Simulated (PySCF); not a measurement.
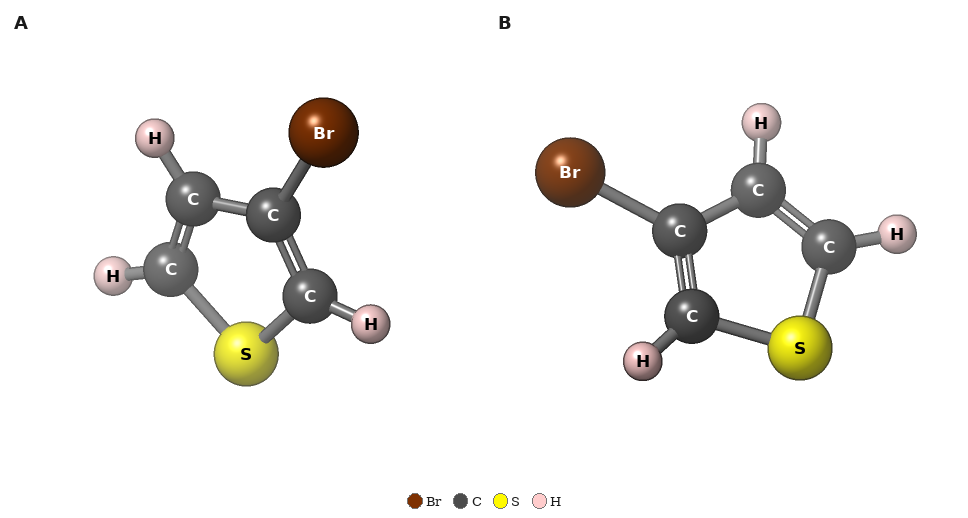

Distant atoms are faded towards the background colour. The computed structure is the end point of a PBE0-D3(BJ)/def2-SVP optimisation. No frequency run is at hand to confirm it as a minimum.

**Can A be turned into B by a rotation alone?**

Yes. They are the same structure, C4H3BrS (Brc1ccsc1), seen from two directions. With point group Cs it is achiral, so its mirror image would be the same too.

Run time: the PBE0-D3(BJ)/def2-SVP geometry optimisation behind this took 41 s (wall time) on one thread of Intel Xeon at 2.3 GHz. Shared host.
